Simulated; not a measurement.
# Mo2C3: what a guessed cell relaxes into, part 2 of 3

Where does this trial cell of Mo2C3 go when cell and atoms are let free?

DFT PBE, scalar-relativistic, plane waves, PAW. Earlier steps stand in the parts before.

## (3) Rough relaxation on the coarse mesh

input.yaml reads:

```yaml
crystal:
  lattice:
    - [2.89941723, 0.0, 0.0]
    - [0.0, 2.89941723, 0.0]
    - [0.0, 0.0, 4.67411671]
  atoms:
    - { symbol: Mo, position: [0.0, 0.5, 0.0] }
    - { symbol: Mo, position: [0.5, 0.0, 0.0] }
    - { symbol: C, position: [0.5, 0.5, 0.0] }
    - { symbol: C, position: [0.5, 0.5, 0.5] }
    - { symbol: C, position: [0.0, 0.0, 0.5] }
basis:
  ecutwfc: 420
kpoints:
  mp_grid: { grid: [6, 6, 4] }
hamiltonian:
  xc: pbe
scf:
  occupations: { method: gaussian, width: 0.1 }
  lower_state_search: "off"
output:
  forces: true
  stress: true
  eigenvalues: true
relax:
  adjacent_minimum: "off"
  f_tol: 0.04
  max_steps: 70
  cell: { stress_tol: 0.4 }
```

Run with:

```
dft run input.yaml --threads 1 --pin off --max-ram 2560MiB --backend cpu --events-out ev --progress --plain --runs-dir out
```

What it wrote:

```text
Warning: RAYON_NUM_THREADS=1 ignored (pool sized by the plan → 1); use --threads N
Engine: dft, aarch64-unknown-linux-gnu
Pseudopotentials: kind: paw
Pseudopotential: Mo, paw, valence charge 14, recommended cutoff 420 eV (normal), Mo.paw
Pseudopotential: C, paw, valence charge 4, recommended cutoff 420 eV (normal), C.paw
Functional definition: PBE
  parameter kappa = 0.804
  parameter beta = 0.06672455060314922
  exchange = pbe_x(kappa = kappa, mu = beta*pi^2/3)
  correlation = pbe_c(beta = beta)
Crystal: 5 atoms, lattice volume = 39.294 Å³
Basis set: ecut = 420 eV, 771 PW (Γ), exchange–correlation on 40×40×64 points (8 copies of the dense FFT grid, shifted against one another)
Bands: 25, of which v1, the nominal top of the filled ones, is band 20 counted from 1 (19 counted from 0)
Symmetry: 16 space group operations
Space group: P4/mmm (ITA 123), of the structure as read, at distance tolerance 3.4e-5 Å
k-points: 30 of 144
Non-local potential: Mo, projectors of the file, l = 0: 3, l = 1: 2, l = 2: 2, l = 3: 1
Non-local potential: C, projectors of the file, l = 0: 2, l = 1: 2, l = 2: 1
PAW form: soft (Blöchl's): semilocal exchange-correlation on the pseudo side does not see the compensation charge
PAW one-centre angular grid: Mo, 590 points (default); XC on 64 Gauss nodes
PAW one-centre angular grid: C, 110 points (default); XC on 64 Gauss nodes
Initial density: superposition of atomic densities (neutral atoms: chi_scale 0, normalization atom), corrected by the library's trained network
Initial wavefunctions: pseudopotential atomic-orbital guess
Functional: x = pbe(κ = 0.804, μ = 0.2195149727645171), c = pbe(β = 0.06672455060314922)
SCF iter   1: F=—  HF=-10614.913247 eV  |F-HF|=—  |Δ(HF+E_count)|=         —  Δρ=1.28e-1  dr2=1.22e1  ethr=1.77e-3  ⟨swp⟩=6.4  Hψ=3720  notcnv=0
preconditioner: auto → Kerker (q_TF=auto, 2.736 Å⁻¹)  [metal: Δε(μ)=0.059 eV  Ē_g=9.185 eV  σ=0.100 eV  W_gap=0.30  n_scr=16 (ndim 8)  ℏωp=29.0 eV  f_vac=0.000  D(μ)=2.48/eV (n_scr^D=28)]
SCF iter   2: F=—  HF=-10613.355860 eV  |F-HF|=—  |Δ(HF+E_count)|=    1.56e0  Δρ=6.15e-2  dr2=3.27e0  ethr=1.77e-3  ⟨swp⟩=2.3  Hψ=1609  notcnv=0  defer=16
SCF iter   3: F=—  HF=-10612.840498 eV  |F-HF|=—  |Δ(HF+E_count)|=   5.15e-1  Δρ=1.42e-2  dr2=2.75e-1  ethr=1.77e-3  ⟨swp⟩=2.4  Hψ=1503  notcnv=0  defer=17
SCF iter   4: F=—  HF=-10612.790679 eV  |F-HF|=—  |Δ(HF+E_count)|=   4.98e-2  Δρ=4.22e-3  dr2=1.70e-2  ethr=6.87e-4  ⟨swp⟩=1.8  Hψ=1016  notcnv=0  defer=17
SCF iter   5: F=—  HF=-10612.787134 eV  |F-HF|=—  |Δ(HF+E_count)|=   3.55e-3  Δρ=1.59e-3  dr2=3.05e-3  ethr=4.25e-5  ⟨swp⟩=1.9  Hψ=988  notcnv=0  defer=18
SCF iter   6: F=—  HF=-10612.786517 eV  |F-HF|=—  |Δ(HF+E_count)|=   6.17e-4  Δρ=2.91e-4  dr2=2.49e-5  ethr=7.62e-6  ⟨swp⟩=2.1  Hψ=980  notcnv=0  defer=17
SCF iter   7: F=—  HF=-10612.786636 eV  |F-HF|=—  |Δ(HF+E_count)|=   1.19e-4  Δρ=7.05e-5  dr2=1.48e-6  ethr=6.23e-8  ⟨swp⟩=2.2  Hψ=1147  notcnv=0  defer=17
SCF iter   8: F=-10612.786636 eV  HF=-10612.786636 eV  |F-HF|=2.52e-8  |Δ(HF+E_count)|=   1.59e-8  Δρ=1.45e-5  dr2=6.72e-8  ethr=2.50e-10  ⟨swp⟩=7.6  Hψ=3963  notcnv=0
SCF 1 converged in 8 iterations: F = -10612.786636 eV  dr2 = 6.72e-8
relax step   1: F+E_penalty+E_count = -10612.78663577 eV  Δ(F+E_penalty+E_count) = +0.000e0 eV  max|allowed force component| = 1.067e-28 eV/Å  Δτ_max = 0.0000 Å  P = +395.043 GPa  Ω = 39.294 Å³  (8 SCF iters, dr2 threshold 1.00e-7 eV, accepted)
Crystal: 5 atoms, lattice volume = 43.340 Å³
Basis set: ecut = 420 eV, 847 PW (Γ), exchange–correlation on 40×40×64 points (8 copies of the dense FFT grid, shifted against one another)
Initial density: handed on by an earlier stage of this run
Initial wavefunctions: those handed on with the density
SCF iter   1: F=—  HF=-10624.970568 eV  |F-HF|=—  |Δ(HF+E_count)|=         —  Δρ=3.90e-2  dr2=1.76e0  ethr=3.10e-3  ⟨swp⟩=10.0  Hψ=4070  notcnv=0
preconditioner: auto → Kerker (q_TF=auto, 2.692 Å⁻¹)  [metal: Δε(μ)=0.062 eV  Ē_g=8.523 eV  σ=0.100 eV  W_gap=0.32  n_scr=16 (ndim 8)  ℏωp=27.6 eV  f_vac=0.000  D(μ)=2.89/eV (n_scr^D=36)]
SCF iter   2: F=—  HF=-10624.844377 eV  |F-HF|=—  |Δ(HF+E_count)|=   1.26e-1  Δρ=2.12e-2  dr2=5.81e-1  ethr=3.10e-3  ⟨swp⟩=1.1  Hψ=994  notcnv=0  defer=6
SCF iter   3: F=—  HF=-10624.767432 eV  |F-HF|=—  |Δ(HF+E_count)|=   7.69e-2  Δρ=4.22e-3  dr2=2.59e-2  ethr=1.45e-3  ⟨swp⟩=2.0  Hψ=856  notcnv=0  defer=8
SCF iter   4: F=—  HF=-10624.763571 eV  |F-HF|=—  |Δ(HF+E_count)|=   3.86e-3  Δρ=1.15e-3  dr2=5.75e-4  ethr=6.46e-5  ⟨swp⟩=1.8  Hψ=1163  notcnv=0  defer=10
SCF iter   5: F=—  HF=-10624.763456 eV  |F-HF|=—  |Δ(HF+E_count)|=   1.15e-4  Δρ=2.65e-4  dr2=2.92e-5  ethr=1.44e-6  ⟨swp⟩=2.7  Hψ=1380  notcnv=0  defer=10
SCF iter   6: F=—  HF=-10624.763578 eV  |F-HF|=—  |Δ(HF+E_count)|=   1.22e-4  Δρ=6.26e-5  dr2=1.79e-6  ethr=7.29e-8  ⟨swp⟩=2.2  Hψ=1093  notcnv=0  defer=10
SCF iter   7: F=-10624.763578 eV  HF=-10624.763578 eV  |F-HF|=5.93e-9  |Δ(HF+E_count)|=   1.36e-7  Δρ=1.28e-5  dr2=5.09e-8  ethr=1.25e-9  ⟨swp⟩=7.1  Hψ=3183  notcnv=0
the search or the solves at the SCF's close seem to have found levels that the self-consistency loop had missed (the run counts 1). By its estimate they hold under 1e-12 electrons; where the run keeps them, the occupations were computed again with them
SCF 2 converged in 7 iterations: F = -10624.763578 eV  dr2 = 5.09e-8
relax step   2: F+E_penalty+E_count = -10624.76357808 eV  Δ(F+E_penalty+E_count) = -1.198e1 eV  max|allowed force component| = 2.722e-30 eV/Å  Δτ_max = 0.0000 Å  P = +277.595 GPa  Ω = 43.340 Å³  energy of the carried Pulay correction = -1.391e-2 eV  (7 SCF iters, dr2 threshold 5.00e-7 eV, accepted)
Crystal: 5 atoms, lattice volume = 47.412 Å³
Basis set: ecut = 420 eV, 935 PW (Γ), exchange–correlation on 40×40×64 points (8 copies of the dense FFT grid, shifted against one another)
SCF iter   1: F=—  HF=-10633.966103 eV  |F-HF|=—  |Δ(HF+E_count)|=         —  Δρ=4.16e-2  dr2=2.39e0  ethr=3.10e-3  ⟨swp⟩=9.0  Hψ=3821  notcnv=0
preconditioner: auto → Kerker (q_TF=auto, 2.652 Å⁻¹)  [metal: Δε(μ)=0.049 eV  Ē_g=7.776 eV  σ=0.100 eV  W_gap=0.27  n_scr=14 (ndim 8)  ℏωp=26.4 eV  f_vac=0.000  D(μ)=2.51/eV (n_scr^D=20)]
SCF iter   2: F=—  HF=-10633.740805 eV  |F-HF|=—  |Δ(HF+E_count)|=   2.25e-1  Δρ=2.11e-2  dr2=7.40e-1  ethr=3.10e-3  ⟨swp⟩=1.5  Hψ=1006  notcnv=0  defer=5
SCF iter   3: F=—  HF=-10633.641045 eV  |F-HF|=—  |Δ(HF+E_count)|=   9.98e-2  Δρ=4.28e-3  dr2=1.03e-2  ethr=1.85e-3  ⟨swp⟩=2.1  Hψ=946  notcnv=0  defer=8
SCF iter   4: F=—  HF=-10633.638441 eV  |F-HF|=—  |Δ(HF+E_count)|=   2.60e-3  Δρ=1.28e-3  dr2=1.53e-3  ethr=2.57e-5  ⟨swp⟩=2.2  Hψ=1397  notcnv=0  defer=11
SCF iter   5: F=—  HF=-10633.638214 eV  |F-HF|=—  |Δ(HF+E_count)|=   2.27e-4  Δρ=3.84e-4  dr2=1.24e-4  ethr=3.82e-6  ⟨swp⟩=2.1  Hψ=1043  notcnv=0  defer=11
SCF iter   6: F=—  HF=-10633.638146 eV  |F-HF|=—  |Δ(HF+E_count)|=   6.79e-5  Δρ=7.13e-5  dr2=2.24e-6  ethr=3.10e-7  ⟨swp⟩=2.1  Hψ=959  notcnv=0  defer=11
SCF iter   7: F=-10633.638146 eV  HF=-10633.638146 eV  |F-HF|=1.12e-8  |Δ(HF+E_count)|=   1.08e-7  Δρ=1.64e-5  dr2=9.06e-8  ethr=1.25e-9  ⟨swp⟩=7.2  Hψ=3229  notcnv=0
SCF 3 converged in 7 iterations: F = -10633.638146 eV  dr2 = 9.06e-8
relax step   3: F+E_penalty+E_count = -10633.63814633 eV  Δ(F+E_penalty+E_count) = -8.875e0 eV  max|allowed force component| = 3.084e-29 eV/Å  Δτ_max = 0.0000 Å  P = +188.225 GPa  Ω = 47.412 Å³  energy of the carried Pulay correction = -2.645e-2 eV  (7 SCF iters, dr2 threshold 5.00e-7 eV, accepted)
[... from here on, the SCF cycles and remarks between the steps are left out ...]
relax step   4: F+E_penalty+E_count = -10640.02901328 eV  Δ(F+E_penalty+E_count) = -6.391e0 eV  max|allowed force component| = 4.970e-30 eV/Å  Δτ_max = 0.0000 Å  P = +123.683 GPa  Ω = 51.364 Å³  energy of the carried Pulay correction = -3.735e-2 eV  (7 SCF iters, dr2 threshold 5.00e-7 eV, accepted)
relax step   5: F+E_penalty+E_count = -10644.50228906 eV  Δ(F+E_penalty+E_count) = -4.473e0 eV  max|allowed force component| = 1.511e-29 eV/Å  Δτ_max = 0.0000 Å  P = +76.260 GPa  Ω = 55.089 Å³  energy of the carried Pulay correction = -4.658e-2 eV  (7 SCF iters, dr2 threshold 5.00e-7 eV, accepted)
relax step   6: F+E_penalty+E_count = -10647.59460221 eV  Δ(F+E_penalty+E_count) = -3.092e0 eV  max|allowed force component| = 2.613e-30 eV/Å  Δτ_max = 0.0000 Å  P = +40.475 GPa  Ω = 58.074 Å³  energy of the carried Pulay correction = -5.301e-2 eV  (7 SCF iters, dr2 threshold 5.00e-7 eV, accepted)
relax step   7: F+E_penalty+E_count = -10649.69728803 eV  Δ(F+E_penalty+E_count) = -2.103e0 eV  max|allowed force component| = 1.266e-29 eV/Å  Δτ_max = 0.0000 Å  P = +15.805 GPa  Ω = 58.875 Å³  energy of the carried Pulay correction = -5.357e-2 eV  (6 SCF iters, dr2 threshold 5.00e-7 eV, accepted)
relax step   8: F+E_penalty+E_count = -10650.93727806 eV  Δ(F+E_penalty+E_count) = -1.240e0 eV  max|allowed force component| = 4.197e-29 eV/Å  Δτ_max = 0.0000 Å  P = +4.066 GPa  Ω = 57.780 Å³  energy of the carried Pulay correction = -4.980e-2 eV  (6 SCF iters, dr2 threshold 5.00e-7 eV, accepted)
relax step   9: F+E_penalty+E_count = -10652.04521814 eV  Δ(F+E_penalty+E_count) = -1.108e0 eV  max|allowed force component| = 2.098e-29 eV/Å  Δτ_max = 0.0000 Å  P = -2.497 GPa  Ω = 55.757 Å³  energy of the carried Pulay correction = -4.377e-2 eV  (6 SCF iters, dr2 threshold 5.00e-7 eV, accepted)
relax step  10: F+E_penalty+E_count = -10653.28094437 eV  Δ(F+E_penalty+E_count) = -1.236e0 eV  max|allowed force component| = 4.812e-30 eV/Å  Δτ_max = 0.0000 Å  P = -9.203 GPa  Ω = 53.613 Å³  energy of the carried Pulay correction = -3.720e-2 eV  (6 SCF iters, dr2 threshold 5.00e-7 eV, accepted)
relax step  11: F+E_penalty+E_count = -10654.44397951 eV  Δ(F+E_penalty+E_count) = -1.163e0 eV  max|allowed force component| = 2.094e-29 eV/Å  Δτ_max = 0.0000 Å  P = -14.540 GPa  Ω = 51.317 Å³  energy of the carried Pulay correction = -2.996e-2 eV  (6 SCF iters, dr2 threshold 5.00e-7 eV, accepted)
relax step  12: F+E_penalty+E_count = -10655.50045026 eV  Δ(F+E_penalty+E_count) = -1.056e0 eV  max|allowed force component| = 7.455e-30 eV/Å  Δτ_max = 0.0000 Å  P = -11.519 GPa  Ω = 48.232 Å³  energy of the carried Pulay correction = -2.021e-2 eV  (6 SCF iters, dr2 threshold 5.00e-7 eV, accepted)
relax step  13: F+E_penalty+E_count = -10655.82163743 eV  Δ(F+E_penalty+E_count) = -3.212e-1 eV  max|allowed force component| = 1.515e-29 eV/Å  Δτ_max = 0.0000 Å  P = +1.389 GPa  Ω = 44.929 Å³  energy of the carried Pulay correction = -9.193e-3 eV  (6 SCF iters, dr2 threshold 5.00e-7 eV, accepted)
relax step  14: F+E_penalty+E_count = -10655.82584367 eV  Δ(F+E_penalty+E_count) = -4.206e-3 eV  max|allowed force component| = 2.004e-29 eV/Å  Δτ_max = 0.0000 Å  P = +0.143 GPa  Ω = 45.206 Å³  energy of the carried Pulay correction = -1.016e-2 eV  (6 SCF iters, dr2 threshold 5.00e-7 eV, accepted)
relax step  15: F+E_penalty+E_count = -10657.58599669 eV  Δ(F+E_penalty+E_count) = -1.760e0 eV  max|allowed force component| = 7.408e-30 eV/Å  Δτ_max = 0.0000 Å  P = +28.628 GPa  Ω = 45.206 Å³  stress off target by 4.34e1 GPa  SCF on the basis re-selected at this cell (its energy is not comparable with the rows above)  (7 SCF iters)
relax step  16: F+E_penalty+E_count = -10658.08214553 eV  Δ(F+E_penalty+E_count) = -4.961e-1 eV  max|allowed force component| = 3.865e-30 eV/Å  Δτ_max = 0.0000 Å  P = +4.367 GPa  Ω = 48.172 Å³  energy of the carried Pulay correction = -9.071e-3 eV  (6 SCF iters, dr2 threshold 5.00e-7 eV, accepted)
relax step  17: F+E_penalty+E_count = -10658.13506344 eV  Δ(F+E_penalty+E_count) = -5.292e-2 eV  max|allowed force component| = 1.827e-30 eV/Å  Δτ_max = 0.0000 Å  P = -1.247 GPa  Ω = 49.022 Å³  energy of the carried Pulay correction = -1.314e-2 eV  (6 SCF iters, dr2 threshold 5.00e-7 eV, accepted)
relax step  18: F+E_penalty+E_count = -10658.14701194 eV  Δ(F+E_penalty+E_count) = -1.195e-2 eV  max|allowed force component| = 6.686e-30 eV/Å  Δτ_max = 0.0000 Å  P = -0.739 GPa  Ω = 48.827 Å³  energy of the carried Pulay correction = -1.204e-2 eV  (6 SCF iters, dr2 threshold 5.00e-7 eV, accepted)
relax step  19: F+E_penalty+E_count = -10658.14881682 eV  Δ(F+E_penalty+E_count) = -1.805e-3 eV  max|allowed force component| = 1.095e-29 eV/Å  Δτ_max = 0.0000 Å  P = -0.291 GPa  Ω = 48.771 Å³  energy of the carried Pulay correction = -1.193e-2 eV  (6 SCF iters, dr2 threshold 5.00e-7 eV, accepted)
relax step  20: F+E_penalty+E_count = -10658.16535173 eV  Δ(F+E_penalty+E_count) = -1.653e-2 eV  max|allowed force component| = 2.169e-30 eV/Å  Δτ_max = 0.0000 Å  P = -0.141 GPa  Ω = 48.771 Å³  stress off target by 5.19e-1 GPa  SCF on the basis re-selected at this cell (its energy is not comparable with the rows above)  (6 SCF iters)
relax step  21: F+E_penalty+E_count = -10658.16543367 eV  Δ(F+E_penalty+E_count) = -8.194e-5 eV  max|allowed force component| = 1.246e-29 eV/Å  Δτ_max = 0.0000 Å  P = +0.018 GPa  Ω = 48.751 Å³  energy of the carried Pulay correction = +2.193e-5 eV  (6 SCF iters, dr2 threshold 5.00e-7 eV, accepted)
iter 1 solved again at ethr=2.00e-8 eV; its pass at ethr=3.10e-3 eV (dr2=8.00e-6 eV) is discarded
SCF iter   1: F=—  HF=-10658.165349 eV  |F-HF|=—  |Δ(HF+E_count)|=         —  Δρ=5.32e-6  dr2=4.60e-9  ethr=2.00e-8  ⟨swp⟩=3.9  Hψ=5588  notcnv=0
SCF iter   2: F=—  HF=-10658.165412 eV  |F-HF|=—  |Δ(HF+E_count)|=   6.34e-5  Δρ=2.85e-6  dr2=1.28e-9  ethr=1.15e-11  ⟨swp⟩=3.0  Hψ=1875  notcnv=0
iter 3 did not close the SCF: its close was put off for the readings that it lacked (scf_convergence_deferred on its scf_iter line)
SCF iter   3: F=-10658.165412 eV  HF=-10658.165412 eV  |F-HF|=3.87e-10  |Δ(HF+E_count)|=  4.07e-10  Δρ=1.97e-6  dr2=5.06e-10  ethr=3.21e-12  ⟨swp⟩=1.3  Hψ=763  notcnv=0
iter 4 did not close the SCF: its close was put off for the readings that it lacked (scf_convergence_deferred on its scf_iter line)
SCF iter   4: F=-10658.165412 eV  HF=-10658.165412 eV  |F-HF|=3.64e-12  |Δ(HF+E_count)|=  5.40e-10  Δρ=1.74e-7  dr2=6.70e-12  ethr=1.27e-12  ⟨swp⟩=2.0  Hψ=1074  notcnv=0
iter 5 did not close the SCF: its close was put off for the readings that it lacked (scf_convergence_deferred on its scf_iter line)
SCF iter   5: F=-10658.165412 eV  HF=-10658.165412 eV  |F-HF|=3.64e-12  |Δ(HF+E_count)|=    0.00e0  Δρ=1.16e-7  dr2=2.98e-12  ethr=1.00e-12  ⟨swp⟩=1.0  Hψ=750  notcnv=0
iter 6 did not close the SCF: its close was put off for the readings that it lacked (scf_convergence_deferred on its scf_iter line)
SCF iter   6: F=-10658.165412 eV  HF=-10658.165412 eV  |F-HF|=7.28e-12  |Δ(HF+E_count)|=  7.28e-12  Δρ=3.30e-8  dr2=2.06e-13  ethr=1.00e-12  ⟨swp⟩=1.0  Hψ=750  notcnv=0
SCF iter   7: F=-10658.165412 eV  HF=-10658.165412 eV  |F-HF|=0.00e0  |Δ(HF+E_count)|=  5.46e-12  Δρ=1.08e-8  dr2=3.80e-14  ethr=1.00e-12  ⟨swp⟩=1.4  Hψ=1643  notcnv=0
SCF 22 converged in 7 iterations: F = -10658.165412 eV  dr2 = 3.80e-14
relax step  22: F+E_penalty+E_count = -10658.16541248 eV  Δ(F+E_penalty+E_count) = +2.119e-5 eV  max|allowed force component| = 1.621e-29 eV/Å  Δτ_max = 0.0000 Å  P = +0.018 GPa  Ω = 48.751 Å³  stress off target by 6.28e-2 GPa  SCF on the basis re-selected at this cell (its energy is not comparable with the rows above)  (7 SCF iters)
basis re-selected at this cell: Δ(F+E_penalty+E_count) = +2.119e-5 eV, ΔP = +0.000 GPa vs the last step (what re-selecting the basis moved, of the pressure what is left beyond the Pulay correction that the steps carried, after the strain that the cell walked since its last selection, with what the two solves' SCF thresholds leave and, on support functions, any second-order correction that the steps lacked; it is no measure of the basis error at this ecutwfc). This SCF's stress stands 6.28e-2 GPa from its target on what of the cell is left free (relax.cell.stress_tol is 4.00e-1 GPa) and its largest allowed force component is 1.62e-29 eV/Å (relax.f_tol is 4.00e-2 eV/Å): within both
SCF converged after 7 iterations
Free energy (F): -10658.165412 eV
Harris-Foulkes:  -10658.165412 eV  (|F-HF|=0.00e0)
Internal energy: -10658.152583 eV  (E = F + TS)
E sigma→0 (E₀):  -10658.158998 eV
Entropy (-TS):   -0.012830 eV (-2.566 meV/atom)
Fermi energy:    18.788803 eV
--- Per-component energies (eV) ---
  E_band       = -79.649943
  E_kinetic    = 1154.368819
  E_local      = -1899.022955  (includes V_loc(G=0)·N_el)
  E_nonlocal   = 366.619327
  E_hartree    = 621.169594
  E_xc         = -510.837197
  E_vxc        = -636.599160  (∫ρ·V_xc dr)
  E_paw        = -6699.937640  (= ΣΔE_a)
  E_vpaw       = -307.355261  (= ΣTr[D̂ρ^β])
  E_aug_tail   = 0.000101  (compensation charges beyond the density's cutoff)
  E_ewald      = -3690.512631
  E_smearing   = -0.012830  (= −TS)
  E_closure    = -0.000000  (closes the sum)
  Σ components = -10658.165412   (vs F -10658.165412, Δ=0.00e0)
--- Forces (eV/Å), atoms counted from 1 ---
  atom   1  Mo     0.00000000    -0.00000000     0.00000000
  atom   2  Mo    -0.00000000     0.00000000     0.00000000
  atom   3  C     -0.00000000     0.00000000     0.00000000
  atom   4  C     -0.00000000     0.00000000     0.00000000
  atom   5  C      0.00000000     0.00000000     0.00000000
  max |Σ_I F_I| component: 1.81e-29 eV/Å
--- Stress (GPa, compression-positive) ---
       -0.003744      -0.000000       0.000000
       -0.000000      -0.003744       0.000000
        0.000000       0.000000       0.062850
  P = ⅓ Tr σ = 0.0185 GPa (0.185 kbar)
--- Band table (eV; the first three rows and the last of 30) ---
  k-point 0: bands = ["-42.8241", "-42.7223", "-17.3619", "-17.3619", "-16.7202", "-16.7202", "-16.3828", "-16.2903", "-0.8568", "6.9327", "7.5623", "10.9547", "10.9547", "13.7980", "14.2941", "15.6076", "17.1721", "17.1721", "18.5141", "18.5141", "18.9469", "19.0482", "20.2308", "20.3165", "20.3165"]
  k-point 1: bands = ["-42.7805", "-42.6809", "-17.3067", "-17.3067", "-16.7988", "-16.6786", "-16.6786", "-16.6691", "-0.0623", "5.4332", "8.0154", "11.1864", "11.1864", "14.7470", "14.9774", "15.3694", "15.3694", "17.2328", "17.2328", "17.5812", "18.0774", "19.2812", "21.3903", "21.4537", "21.8466"]
  k-point 2: bands = ["-42.7365", "-42.6391", "-17.2507", "-17.2507", "-17.1940", "-17.0316", "-16.6366", "-16.6366", "1.6281", "2.8816", "9.8792", "11.2812", "11.2812", "12.3502", "15.2605", "15.2605", "15.2774", "15.2885", "15.2885", "19.4088", "20.3000", "21.5560", "22.2360", "22.2913", "22.2913"]
  k-point 29: bands = ["-42.6873", "-42.6873", "-17.5293", "-17.1054", "-17.1054", "-17.0009", "-16.8285", "-16.4835", "2.2804", "3.3041", "8.3478", "10.9831", "10.9831", "13.8548", "13.8548", "15.2568", "17.1389", "17.1389", "17.6635", "17.7579", "18.2247", "18.7266", "18.7266", "20.1462", "21.6554"]
--- Relaxed structure (19 steps of the walk, 19 accepted, 3 SCFs on fresh bases) ---
  F+E_penalty+E_count = -10658.16541248 eV   max|allowed force component| = 1.621e-29 eV/Å   (the final SCF, on the basis selected at the relaxed cell)
  cell:  # Å, volume = 48.7506 Å³
    - [4.176081575211937, -1.7657098413234685e-33, -1.8272709913974073e-33]
    - [2.176340036980089e-33, 4.176081575211937, -1.8735002676833312e-34]
    - [2.317524913300154e-34, -3.020247936985644e-34, 2.795386931059639]
  atoms:
    - { symbol: Mo, position: [-1.2206386835667026e-34, 0.5, -7.439066304915978e-35] }
    - { symbol: Mo, position: [0.5, -2.6711434090746666e-35, -1.4470617957491983e-35] }
    - { symbol: C, position: [0.5, 0.5, 8.494784265497089e-35] }
    - { symbol: C, position: [0.5, 0.5, 0.5000000000000001] }
    - { symbol: C, position: [-7.459935479314714e-35, -1.030403727197512e-35, 0.5000000000000001] }
```

Wall time 81 s (1 thread of Arm Neoverse N1, shared host); peak memory 0.33 GiB.

Relaxation path:

```csv
step,E - E(step 1) (eV/cell),largest force component (eV/Å),pressure (GPa),volume (Å³)
1,0.0000,0.0000,395.04,39.29
2,-11.9769,0.0000,277.60,43.34
3,-20.8515,0.0000,188.22,47.41
4,-27.2424,0.0000,123.68,51.36
5,-31.7157,0.0000,76.26,55.09
6,-34.8080,0.0000,40.48,58.07
7,-36.9107,0.0000,15.80,58.87
8,-38.1506,0.0000,4.07,57.78
9,-39.2586,0.0000,-2.50,55.76
10,-40.4943,0.0000,-9.20,53.61
11,-41.6573,0.0000,-14.54,51.32
12,-42.7138,0.0000,-11.52,48.23
13,-43.0350,0.0000,1.39,44.93
14,-43.0392,0.0000,0.14,45.21
15,-44.7994,0.0000,28.63,45.21
16,-45.2955,0.0000,4.37,48.17
17,-45.3484,0.0000,-1.25,49.02
18,-45.3604,0.0000,-0.74,48.83
19,-45.3622,0.0000,-0.29,48.77
20,-45.3787,0.0000,-0.14,48.77
21,-45.3788,0.0000,0.02,48.75
22,-45.3788,0.0000,0.02,48.75
```

Step 1 is the start. Steps 15, 20, 22 each repeat the geometry before them on a plane-wave basis chosen anew, so the energy can jump there without any move.

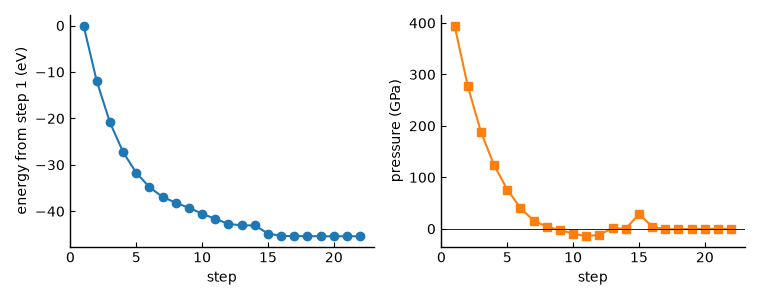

Energy and pressure along the relaxation.

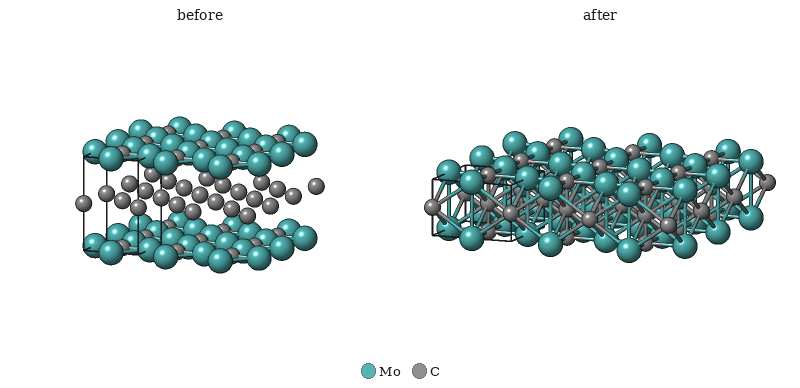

The structure before (left) and after (right) the relaxation, drawn at the same scale.

|  | before | after | change |
| --- | --- | --- | --- |
| a (Å) | 2.899 | 4.176 | +44.0 % |
| b (Å) | 2.899 | 4.176 | +44.0 % |
| c (Å) | 4.674 | 2.795 | -40.2 % |
| volume (Å³/atom) | 7.86 | 9.75 | +24.1 % |
| shortest distance (Å) | 1.450 | 1.398 | -3.6 % |
| space group (0.01 Å) | P4/mmm | P4/mmm | same |

Forces and stress were held to the start's 16 operations: a distortion of lower symmetry was not tested.

(Continued in part 3 of 3.)
